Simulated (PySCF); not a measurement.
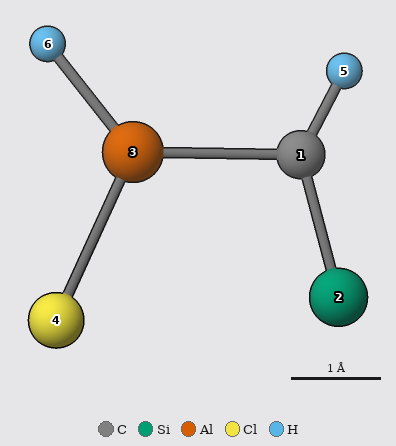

**Figure 1.** The structure as given in the input (ball-and-stick view, seen at a tilt; atoms are numbered from 1 in the order of the input). Sticks mark near contacts. Bond lengths as drawn: Al–C 1.91 Å, Al–Cl 2.13 Å, Al–H 1.57 Å, C–H 1.09 Å and C–Si 1.69 Å.

## Single-point calculation of CH₂AlClSi

The run: single-point calculation of CH₂AlClSi. Method and program: RKS PBE-D4/def2-TZVPP, density fitting (PySCF 2.14.0).

The geometry comes from this level: PBE0-D4/def2-TZVP.

### Input file
```python
import json, numpy as np
from pyscf import gto, scf, dft, mp, cc
EV, BOHR = 27.211386245988, 0.529177210903
mol = gto.M(atom="""
C 0.402808 0.800773 -0.169749
Si -0.950817 1.099843 -1.144197
Al 0.011658 -0.825798 0.744986
Cl -1.884212 -1.651581 0.239189
H 1.360283 1.262276 0.052733
H 0.895840 -1.599884 1.792194
""", basis="def2-tzvpp", charge=0, spin=0, max_memory=4335, verbose=0)
def mean_field(mol, dm=None):
    mf = dft.RKS(mol, xc="pbe").density_fit()
    mf.conv_tol = 1e-9; mf.grids.level = 4
    mf.kernel(dm0=dm)
    if not mf.converged: mf = mf.newton().run(mf.mo_coeff, mf.mo_occ)
    assert mf.converged
    return mf
def d4(mol):
    from pyscf.dispersion.dftd4 import DFTD4Dispersion
    real = gto.M(atom=[(mol.atom_pure_symbol(i), mol.atom_coord(i)) for i in range(6)], unit='B', charge=mol.charge, spin=None, basis='def2-svp', verbose=0)
    r = DFTD4Dispersion(real, xc="pbe", atm=True).get_dispersion(grad=True); return r["energy"], r["gradient"]
def energy_and_gradient(mol, dm=None):
    mf = mean_field(mol, dm); e, g = d4(mol)
    return mf, (mf.e_tot + e) * EV, (mf.nuc_grad_method().kernel()[:6] + g) * EV / BOHR
out = {}
mf = mean_field(mol); e = d4(mol)[0]
out.update(energy=(mf.e_tot + e) * EV, converged=True, dispersion=e * EV)
out['s2'] = mf.spin_square()[0]; out['nelec'] = mol.nelec
print(f"Total energy {out['energy']:.6f} eV, <S^2> {out['s2']:.4f}")
json.dump(out, open("out.json", "w"), default=float)
```

Run on 2 threads of Intel Xeon @ 2.60GHz, 23 GiB of memory available, shared host.

Run as:
```bash
OMP_NUM_THREADS=2 python run.py
```

### What the program printed
```
Total energy -28053.965125 eV, <S^2> 0.0000
```

### Key numbers

```json
{"quantity": "outcome", "value": "converged"}
{"quantity": "total energy", "value": "−28053.9651 eV"}
{"quantity": "dispersion energy", "value": "−0.1867 eV"}
{"quantity": "wall time", "value": "13 s (CPU time 24 s)"}
{"quantity": "peak memory", "value": "0.64 GiB"}
```
